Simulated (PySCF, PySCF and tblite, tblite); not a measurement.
# C5H11BS: a path driven as rotation about a bond, and NMR exchange

How fast is rotation about a bond in C5H11BS (`C=CSBCCC`), and when do the exchanging lines merge?

Computed with tblite 0.8.0 (tight binding) and PySCF 2.14.0 (DFT, with response routines of our own); each step states its level. Atoms count from 0 throughout.

## 1. The molecule as given

18 atoms, charge 0, multiplicity 1; geometry from: force field or distance geometry start.

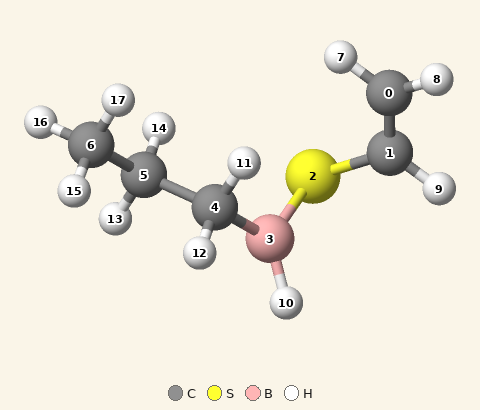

The starting geometry (carbon grey, sulfur yellow, boron pink, hydrogen white), atoms numbered.

## 2. GFN2-xTB relaxation, start minimum

Job settings and geometry (Å):

```
{"job": {"xc": "GFN2-xTB", "basis": "xTB", "kind": "relax"}, "charge": 0, "multiplicity": 1}
C      2.895300     0.844200    -0.243200
C      2.877400    -0.436400     0.091800
S      1.672000    -1.569700    -0.576100
B      0.483400    -1.315500     0.864600
C     -0.594900    -0.149400     0.864600
C     -1.603600    -0.327600    -0.287900
C     -2.637000     0.793400    -0.284500
H      2.152200     1.243400    -0.928200
H      3.638300     1.514600     0.171100
H      3.628200    -0.822200     0.792100
H      0.570100    -2.028200     1.816400
H     -0.064500     0.817400     0.747900
H     -1.133400    -0.148100     1.841200
H     -2.117800    -1.303600    -0.182000
H     -1.071600    -0.305800    -1.260900
H     -3.207500     0.787400     0.686800
H     -3.350200     0.641100    -1.114500
H     -2.145100     1.771400    -0.410300
```

The run is started by

```bash
OMP_NUM_THREADS=1 python ens_run.py task.json out
```

The driver reads the study from task.json and runs its stages one after another.

What it wrote:

```text
step      E/eV     max force
  0    -564.38397    1.121
  1    -564.44854    0.472
  2    -564.48415    0.432
  3    -564.49339    0.388
  4    -564.50003    0.178
  5    -564.50380    0.144
  6    -564.50841    0.133
  7    -564.51113    0.087
  8    -564.51236    0.070
  9    -564.51295    0.064
 10    -564.51362    0.071
 11    -564.51447    0.078
 12    -564.51540    0.073
 13    -564.51628    0.067
 14    -564.51718    0.074
 15    -564.51811    0.080
 16    -564.51897    0.059
 17    -564.51963    0.055
 18    -564.52015    0.048
 19    -564.52067    0.063
 20    -564.52128    0.064
 21    -564.52202    0.074
 22    -564.52289    0.083
 23    -564.52400    0.091
 24    -564.52562    0.131
 25    -564.52830    0.161
 26    -564.53271    0.224
 27    -564.53920    0.327
 28    -564.54797    0.327
 29    -564.55774    0.228
 30    -564.56598    0.234
 31    -564.56889    0.481
 32    -564.58168    0.276
 33    -564.59182    0.241
 34    -564.60595    0.269
 35    -564.61358    0.257
 36    -564.62096    0.237
 37    -564.62961    0.206
 38    -564.63570    0.183
 39    -564.64076    0.190
 40    -564.64710    0.199
 41    -564.65651    0.245
 42    -564.66964    0.274
 43    -564.68367    0.333
 44    -564.69559    0.323
 45    -564.70329    0.476
 46    -564.71705    0.366
 47    -564.73392    0.320
 48    -564.75999    0.329
 49    -564.77565    0.320
 50    -564.79645    0.404
 51    -564.81565    0.419
 52    -564.83489    0.374
 53    -564.84230    0.308
 54    -564.85698    0.257
 55    -564.86515    0.289
 56    -564.88046    0.277
 57    -564.88837    0.222
 58    -564.89693    0.213
 59    -564.90426    0.271
 60    -564.91623    0.358
 61    -564.92967    0.336
 62    -564.94318    0.259
 63    -564.95452    0.259
 64    -564.96586    0.269
 65    -564.98349    0.303
 66    -565.00225    0.426
 67    -565.01806    0.402
 68    -565.03074    0.245
 69    -565.04111    0.235
 70    -565.04930    0.216
 71    -565.05886    0.196
 72    -565.06447    0.129
 73    -565.06648    0.187
 74    -565.06792    0.176
 75    -565.06955    0.126
 76    -565.07162    0.132
 77    -565.07308    0.103
 78    -565.07409    0.057
 79    -565.07473    0.051
 80    -565.07519    0.056
 81    -565.07587    0.062
 82    -565.07659    0.053
 83    -565.07729    0.062
 84    -565.07809    0.084
 85    -565.07912    0.085
 86    -565.08030    0.079
 87    -565.08151    0.090
 88    -565.08265    0.089
 89    -565.08381    0.083
 90    -565.08507    0.101
 91    -565.08638    0.084
 92    -565.08750    0.074
 93    -565.08843    0.088
 94    -565.08924    0.079
 95    -565.09012    0.077
 96    -565.09075    0.059
 97    -565.09119    0.056
 98    -565.09151    0.040
 99    -565.09180    0.041
100    -565.09207    0.036
101    -565.09229    0.035
102    -565.09246    0.037
103    -565.09265    0.037
104    -565.09297    0.048
105    -565.09361    0.072
106    -565.09479    0.102
107    -565.09658    0.132
108    -565.09898    0.135
109    -565.10246    0.139
110    -565.10627    0.151
111    -565.11089    0.197
112    -565.09603    0.675
113    -565.11265    0.200
114    -565.11102    0.311
115    -565.11790    0.079
116    -565.11958    0.126
117    -565.12219    0.242
118    -565.12523    0.204
119    -565.13184    0.140
120    -565.13356    0.126
121    -565.13542    0.127
122    -565.13664    0.069
123    -565.13729    0.073
124    -565.13891    0.065
125    -565.13976    0.075
126    -565.14061    0.069
127    -565.14126    0.071
128    -565.14219    0.068
129    -565.14375    0.121
130    -565.14595    0.141
131    -565.14821    0.147
132    -565.15070    0.124
133    -565.15267    0.203
134    -565.15725    0.167
135    -565.16288    0.143
136    -565.16682    0.221
137    -565.17143    0.165
138    -565.17554    0.207
139    -565.17917    0.203
140    -565.18198    0.184
141    -565.18524    0.167
142    -565.18891    0.183
143    -565.19094    0.186
144    -565.19397    0.323
145    -565.19630    0.094
146    -565.19801    0.097
147    -565.19992    0.088
148    -565.20168    0.095
149    -565.20355    0.099
150    -565.20417    0.190
151    -565.20651    0.131
152    -565.20774    0.082
153    -565.21020    0.104
154    -565.21106    0.093
155    -565.21225    0.078
156    -565.21352    0.097
157    -565.21466    0.101
158    -565.21594    0.099
159    -565.21702    0.094
160    -565.21786    0.101
161    -565.21874    0.060
162    -565.21972    0.046
163    -565.22017    0.055
164    -565.22056    0.050
165    -565.22098    0.055
166    -565.22157    0.064
167    -565.22226    0.069
168    -565.22307    0.111
169    -565.22412    0.105
170    -565.22547    0.096
171    -565.22712    0.104
172    -565.22884    0.094
173    -565.23049    0.101
174    -565.23174    0.070
175    -565.23237    0.058
176    -565.23270    0.041
177    -565.23295    0.035
178    -565.23332    0.032
179    -565.23358    0.034
180    -565.23380    0.034
181    -565.23397    0.038
182    -565.23415    0.038
183    -565.23433    0.038
184    -565.23450    0.037
185    -565.23469    0.038
186    -565.23493    0.039
187    -565.23519    0.033
188    -565.23537    0.032
189    -565.23548    0.025
190    -565.23556    0.023
191    -565.23563    0.020
192    -565.23569    0.013
193    -565.23572    0.012
194    -565.23575    0.010
195    -565.23577    0.010
196    -565.23580    0.013
197    -565.23583    0.014
198    -565.23585    0.012
199    -565.23588    0.014
200    -565.23592    0.017
201    -565.23598    0.021
202    -565.23603    0.026
203    -565.23608    0.023
204    -565.23614    0.017
205    -565.23622    0.020
206    -565.23632    0.023
207    -565.23644    0.026
208    -565.23656    0.028
209    -565.23670    0.026
210    -565.23686    0.026
211    -565.23703    0.029
212    -565.23719    0.029
213    -565.23731    0.028
214    -565.23739    0.030
215    -565.23744    0.014
216    -565.23747    0.013
217    -565.23749    0.017
218    -565.23753    0.016
219    -565.23755    0.018
220    -565.23758    0.010
221    -565.23759    0.009
222    -565.23760    0.010
223    -565.23761    0.007
224    -565.23762    0.007
225    -565.23763    0.006
226    -565.23763    0.006
227    -565.23764    0.007
228    -565.23765    0.008
229    -565.23767    0.008
230    -565.23768    0.009
231    -565.23769    0.008
232    -565.23770    0.009
233    -565.23772    0.010
234    -565.23773    0.009
235    -565.23775    0.010
236    -565.23776    0.011
237    -565.23778    0.012
238    -565.23781    0.014
239    -565.23784    0.015
240    -565.23788    0.015
241    -565.23792    0.015
242    -565.23797    0.019
243    -565.23806    0.027
244    -565.23820    0.027
245    -565.23835    0.031
246    -565.23859    0.043
247    -565.23892    0.061
248    -565.23890    0.125
249    -565.23938    0.072
250    -565.23962    0.069
251    -565.24014    0.044
252    -565.24002    0.147
253    -565.24095    0.036
254    -565.24137    0.041
255    -565.24175    0.142
256    -565.24253    0.060
257    -565.24286    0.039
258    -565.24321    0.062
259    -565.24353    0.057
260    -565.24407    0.051
261    -565.24421    0.080
262    -565.24454    0.058
263    -565.24498    0.035
264    -565.24547    0.100
265    -565.24594    0.048
266    -565.24635    0.050
267    -565.24721    0.073
268    -565.24781    0.085
269    -565.24805    0.088
270    -565.24789    0.216
271    -565.24933    0.054
272    -565.24984    0.047
273    -565.25032    0.135
274    -565.25122    0.084
275    -565.25182    0.038
276    -565.25230    0.075
277    -565.25281    0.053
278    -565.25361    0.044
279    -565.25369    0.085
280    -565.25407    0.043
281    -565.25433    0.039
282    -565.25473    0.050
283    -565.25499    0.052
284    -565.25524    0.044
285    -565.25559    0.042
286    -565.25581    0.040
287    -565.25603    0.036
288    -565.25623    0.030
289    -565.25636    0.026
290    -565.25652    0.028
291    -565.25666    0.033
292    -565.25673    0.029
293    -565.25680    0.021
294    -565.25686    0.017
295    -565.25691    0.019
296    -565.25698    0.017
297    -565.25703    0.021
298    -565.25706    0.012
299    -565.25707    0.011
300    -565.25708    0.010
301    -565.25710    0.011
302    -565.25711    0.011
303    -565.25713    0.010
304    -565.25714    0.009
305    -565.25715    0.008
306    -565.25717    0.008
307    -565.25718    0.009
308    -565.25720    0.011
309    -565.25722    0.010
310    -565.25724    0.012
311    -565.25726    0.010
312    -565.25728    0.009
313    -565.25729    0.009
314    -565.25731    0.007
315    -565.25732    0.006
316    -565.25733    0.006
317    -565.25734    0.006
318    -565.25734    0.006
319    -565.25735    0.005
320    -565.25736    0.007
321    -565.25737    0.006
322    -565.25738    0.006
323    -565.25738    0.005
324    -565.25739    0.005
325    -565.25739    0.006
326    -565.25740    0.005
327    -565.25740    0.004
328    -565.25740    0.005
329    -565.25741    0.004
330    -565.25741    0.003
331    -565.25741    0.002
```

Gain 0.873 eV; displacement 1.50 Å root mean square.

## 3. Relaxed scan, rotation

Job settings and geometry (Å):

```
{"job": {"xc": "GFN2-xTB", "basis": "xTB", "coordinate": [["t", [4, 3, 2, 1], 0.5], ["t", [10, 3, 2, 1], 0.5]], "kind": "drive"}, "charge": 0, "multiplicity": 1}
C      4.511332     0.330866     0.117374
C      3.275406    -0.133892     0.112986
S      1.864367     0.906009     0.372526
B      0.500550    -0.216161     0.276703
C     -0.961532     0.329970     0.514551
C     -2.062659    -0.423940    -0.241184
C     -3.449789     0.112271     0.092072
H      4.718761     1.373804     0.280926
H      5.353852    -0.319653    -0.043270
H      3.041264    -1.174650    -0.048648
H      0.714940    -1.347664     0.062586
H     -1.041400     1.395531     0.282280
H     -1.179376     0.248711     1.586655
H     -2.012881    -1.485462     0.010404
H     -1.889275    -0.331990    -1.315672
H     -3.654718     0.006120     1.155506
H     -4.213961    -0.430174    -0.460311
H     -3.523640     1.166621    -0.166550
```

What it wrote:

```text
point  coordinate     E/eV
  0    102.800     -565.22368
  1    117.400     -565.14328
  2    132.000     -565.01065
  3    147.100     -564.87876
  4    162.300     -564.73681
  5    178.300     -564.66009
  6    194.300     -564.70629
  7    209.700     -564.85861
  8    224.600     -565.00295
  9    239.300     -565.11826
 10    253.800     -565.18997
 11    268.300     -565.20867
```

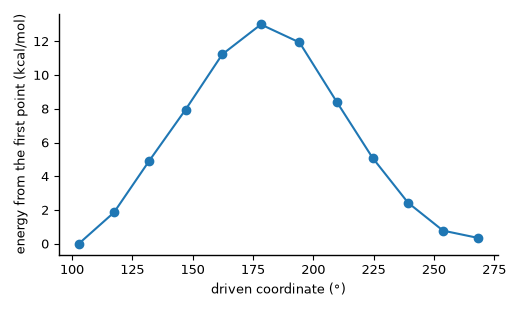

Energy along the scan.

## 4. Nudged elastic band, leg 1

Changed since step 3:

```diff
@@ -1,2 +1,2 @@
-{"job": {"xc": "GFN2-xTB", "basis": "xTB", "coordinate": [["t", [4, 3, 2, 1], 0.5], ["t", [10, 3, 2, 1], 0.5]], "kind": "drive"}, "charge": 0, "multiplicity": 1}
+{"job": {"xc": "GFN2-xTB", "basis": "xTB", "kind": "neb"}, "charge": 0, "multiplicity": 1}
 C      4.511332     0.330866     0.117374
```

What it wrote:

```text
image   E - E0 / eV
  0       0.0000
  1       0.1013
  2       0.3530
  3       0.6163
  4       0.0934
  5       0.0304
  6       0.0069
```

Hardware: 1 thread of Arm Neoverse V1, shared host.

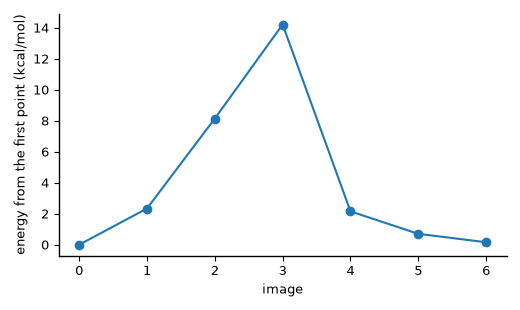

Energy along the band.

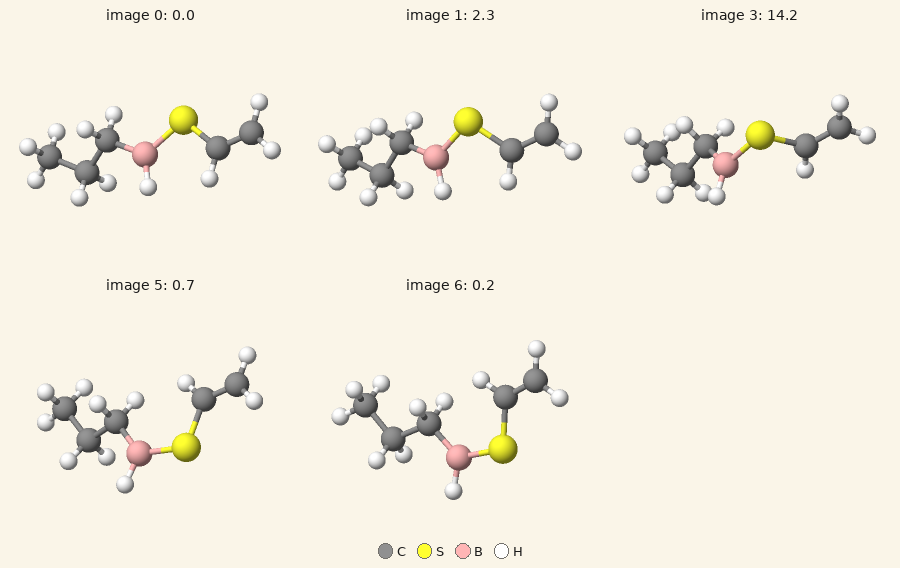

Images along the band, with energies in kcal/mol.

## 5. Saddle search, leg 1

Job settings and geometry (Å):

```
{"job": {"xc": "GFN2-xTB", "basis": "xTB", "kind": "saddle"}, "charge": 0, "multiplicity": 1}
C      4.098880     0.666950    -0.238935
C      2.934190     0.046686    -0.143832
S      2.060598    -0.102569     1.384399
B      0.455765    -0.820108     0.793927
C     -0.723678     0.116059     0.379995
C     -1.926747    -0.557235    -0.291960
C     -3.160347     0.338523    -0.316354
H      4.547305     1.155041     0.608216
H      4.639814     0.691354    -1.169340
H      2.473451    -0.451794    -0.982561
H      0.327103    -1.981486     0.868512
H     -0.421827     0.994128    -0.198982
H     -1.061762     0.531612     1.342041
H     -2.166378    -1.477323     0.244481
H     -1.659098    -0.833020    -1.314092
H     -3.485979     0.568639     0.696289
H     -3.979300    -0.159484    -0.830860
H     -2.951991     1.274024    -0.830944
```

What it wrote:

```text
step      E/eV     max force
  0    -564.64113   0.0407
  1    -564.65314   0.0471
  2    -564.65962   0.0882
  3    -564.65607   0.0256
  4    -564.65908   0.0244
  5    -564.66263   0.0351
  6    -564.66447   0.0478
  7    -564.66527   0.0365
  8    -564.66542   0.0430
  9    -564.66552   0.0124
 10    -564.66546   0.0421
 11    -564.66558   0.0066
 12    -564.66558   0.0000
lowest wavenumbers (cm-1): -263.6 36.5 45.6 79.8 127.1 140.0
```

Point group C1; 1 imaginary mode, 264i cm⁻¹, carried by H10, B3, C1, C4. Steps downhill from it reached both ends.

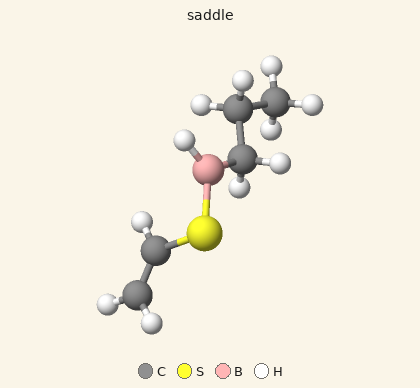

The saddle point.

## 6. Shieldings, start: PBE0/pcSseg-1

Job settings and geometry (Å):

```
{"job": {"kind": "nmr", "xc": "PBE0", "basis": "pcSseg-1", "pop": false}, "charge": 0, "multiplicity": 1}
C      4.511332     0.330866     0.117374
C      3.275406    -0.133892     0.112986
S      1.864367     0.906009     0.372526
B      0.500550    -0.216161     0.276703
C     -0.961532     0.329970     0.514551
C     -2.062659    -0.423940    -0.241184
C     -3.449789     0.112271     0.092072
H      4.718761     1.373804     0.280926
H      5.353852    -0.319653    -0.043270
H      3.041264    -1.174650    -0.048648
H      0.714940    -1.347664     0.062586
H     -1.041400     1.395531     0.282280
H     -1.179376     0.248711     1.586655
H     -2.012881    -1.485462     0.010404
H     -1.889275    -0.331990    -1.315672
H     -3.654718     0.006120     1.155506
H     -4.213961    -0.430174    -0.460311
H     -3.523640     1.166621    -0.166550
```

What it wrote:

```text
coarse grid: 14960 points
cycle   1  E = -619.6358985317  dE =  5.906e-01  |g| = 4.209e-01  |ddm| = 3.664e+00
cycle   2  E = -619.6278510947  dE =  8.047e-03  |g| = 4.673e-01  |ddm| = 7.750e-01
cycle   3  E = -619.6840826747  dE = -5.623e-02  |g| = 6.783e-02  |ddm| = 4.240e-01
cycle   4  E = -619.6851018634  dE = -1.019e-03  |g| = 3.271e-02  |ddm| = 9.028e-02
cycle   5  E = -619.6853570024  dE = -2.551e-04  |g| = 9.020e-03  |ddm| = 2.847e-02
cycle   6  E = -619.6853772832  dE = -2.028e-05  |g| = 1.694e-03  |ddm| = 9.701e-03
cycle   7  E = -619.6853778603  dE = -5.771e-07  |g| = 4.778e-04  |ddm| = 1.846e-03
final grid: 138088 points
cycle   8  E = -619.7290395814  dE = -4.001e-05  |g| = 9.631e-03  |ddm| = 3.181e-02
cycle   9  E = -619.7290292022  dE =  1.038e-05  |g| = 1.146e-02  |ddm| = 1.817e-02
cycle  10  E = -619.7290636252  dE = -3.442e-05  |g| = 6.880e-04  |ddm| = 1.076e-02
cycle  11  E = -619.7290637611  dE = -1.359e-07  |g| = 1.823e-04  |ddm| = 1.070e-03
cycle  12  E = -619.7290637677  dE = -6.560e-09  |g| = 7.620e-05  |ddm| = 2.064e-04
cycle  13  E = -619.7290637691  dE = -1.404e-09  |g| = 2.707e-05  |ddm| = 8.530e-05
cycle  14  E = -619.7290637693  dE = -1.708e-10  |g| = 6.408e-06  |ddm| = 2.226e-05
converged SCF energy = -619.7290637693

GIAO shielding tensors (ppm)
atom      isotropic    diamagn.    paramagn.     s11        s22        s33       span
  0 C       62.783     251.421    -188.638    -50.705     77.408    161.645    212.350
  1 C       38.598     261.314    -222.716    -65.044     56.824    124.014    189.058
  2 S      325.528    1061.195    -735.667    123.406    335.909    517.268    393.862
  3 B       27.206     192.323    -165.118    -31.993      5.753    107.857    139.850
  4 C      155.435     254.364     -98.928    134.394    155.553    176.359     41.966
  5 C      161.748     246.772     -85.024    148.864    165.515    170.867     22.003
  6 C      166.641     244.596     -77.956    153.082    159.931    186.908     33.826
  7 H       25.961      30.474      -4.513     22.669     24.643     30.570      7.901
  8 H       25.940      27.095      -1.155     22.774     25.031     30.015      7.241
  9 H       24.945      32.434      -7.489     22.601     24.156     28.079      5.478
 10 H       24.320      32.573      -8.253     18.889     25.382     28.689      9.800
 11 H       30.213      34.656      -4.443     25.698     30.950     33.990      8.292
 12 H       30.603      33.138      -2.535     26.034     30.732     35.042      9.008
 13 H       30.000      31.749      -1.749     25.047     29.233     35.719     10.672
 14 H       30.320      32.161      -1.841     25.576     29.942     35.440      9.865
 15 H       30.767      28.336       2.430     27.148     28.830     36.322      9.173
 16 H       30.366      26.641       3.725     25.716     27.677     37.704     11.988
 17 H       30.767      28.676       2.092     26.770     29.099     36.433      9.663
```

It took 24 s on 1 thread of Arm Neoverse V1, shared host; peak memory 0.83 GiB.

Key values: HOMO -7.06 eV, LUMO -0.92 eV; dipole 0.71 D.

## 7. Shieldings, saddle of leg 1: PBE0/pcSseg-1

Job settings and geometry (Å):

```
{"job": {"kind": "nmr", "xc": "PBE0", "basis": "pcSseg-1", "pop": false}, "charge": 0, "multiplicity": 1}
C      3.955859     0.679815    -0.299927
C      2.780089     0.102453    -0.112862
S      2.060544    -0.112793     1.483943
B      0.496729    -0.887754     0.857644
C     -0.711804     0.039917     0.518170
C     -1.889941    -0.596147    -0.227476
C     -3.034865     0.390711    -0.423015
H      4.535408     1.053621     0.524859
H      4.366443     0.789802    -1.288528
H      2.188099    -0.279334    -0.931266
H      0.481192    -2.051586     0.735647
H     -0.384629     0.932933    -0.026725
H     -1.079452     0.437169     1.474490
H     -2.247315    -1.462247     0.332718
H     -1.549855    -0.952962    -1.202044
H     -3.407624     0.738965     0.538102
H     -3.856905    -0.077488    -0.959372
H     -2.701974     1.254927    -0.994359
```

What it wrote:

```text
coarse grid: 14960 points
cycle   1  E = -619.6006240125  dE =  5.777e-01  |g| = 4.386e-01  |ddm| = 3.687e+00
cycle   2  E = -619.5906737657  dE =  9.950e-03  |g| = 4.906e-01  |ddm| = 8.254e-01
cycle   3  E = -619.6520140062  dE = -6.134e-02  |g| = 7.653e-02  |ddm| = 4.548e-01
cycle   4  E = -619.6534145397  dE = -1.401e-03  |g| = 3.465e-02  |ddm| = 1.106e-01
cycle   5  E = -619.6537040061  dE = -2.895e-04  |g| = 9.035e-03  |ddm| = 3.208e-02
cycle   6  E = -619.6537247951  dE = -2.079e-05  |g| = 2.163e-03  |ddm| = 1.102e-02
cycle   7  E = -619.6537257278  dE = -9.328e-07  |g| = 6.788e-04  |ddm| = 2.533e-03
final grid: 138088 points
cycle   8  E = -619.6971671080  dE = -3.692e-05  |g| = 9.408e-03  |ddm| = 2.873e-02
cycle   9  E = -619.6971555696  dE =  1.154e-05  |g| = 1.145e-02  |ddm| = 1.938e-02
cycle  10  E = -619.6971900303  dE = -3.446e-05  |g| = 7.421e-04  |ddm| = 1.155e-02
cycle  11  E = -619.6971901961  dE = -1.657e-07  |g| = 2.211e-04  |ddm| = 1.239e-03
cycle  12  E = -619.6971902084  dE = -1.238e-08  |g| = 7.292e-05  |ddm| = 3.133e-04
cycle  13  E = -619.6971902097  dE = -1.223e-09  |g| = 2.991e-05  |ddm| = 8.843e-05
cycle  14  E = -619.6971902099  dE = -2.140e-10  |g| = 7.204e-06  |ddm| = 2.655e-05
converged SCF energy = -619.6971902099

GIAO shielding tensors (ppm)
atom      isotropic    diamagn.    paramagn.     s11        s22        s33       span
  0 C       68.938     250.952    -182.015    -47.585     89.882    164.516    212.101
  1 C       57.075     262.654    -205.580    -58.062     57.160    172.126    230.188
  2 S      517.158    1058.801    -541.642    321.155    451.148    779.172    458.018
  3 B        3.980     190.644    -186.664    -78.614    -17.290    107.844    186.458
  4 C      139.595     255.097    -115.502    109.152    141.745    167.888     58.735
  5 C      162.033     246.118     -84.085    150.346    165.303    170.450     20.104
  6 C      167.379     245.307     -77.927    153.868    161.751    186.518     32.650
  7 H       26.218      29.880      -3.662     22.707     24.840     31.108      8.401
  8 H       26.044      29.257      -3.214     22.443     25.105     30.582      8.139
  9 H       26.106      34.650      -8.544     22.884     24.771     30.664      7.781
 10 H       23.225      29.945      -6.719     17.838     24.541     27.297      9.460
 11 H       29.793      34.754      -4.961     25.656     29.640     34.085      8.429
 12 H       30.393      32.778      -2.385     25.636     31.706     33.836      8.201
 13 H       29.854      30.727      -0.873     25.255     28.670     35.636     10.381
 14 H       30.084      31.885      -1.801     25.637     29.248     35.368      9.730
 15 H       30.809      28.679       2.129     27.213     28.791     36.421      9.207
 16 H       30.373      26.967       3.406     25.685     27.727     37.708     12.022
 17 H       30.789      29.610       1.179     26.922     29.161     36.283      9.361
```

It took 24 s on 1 thread of Arm Neoverse V1, shared host; peak memory 0.82 GiB.

Key values: HOMO -6.12 eV, LUMO -1.90 eV; dipole 1.77 D.

[end of part 1 of 2]
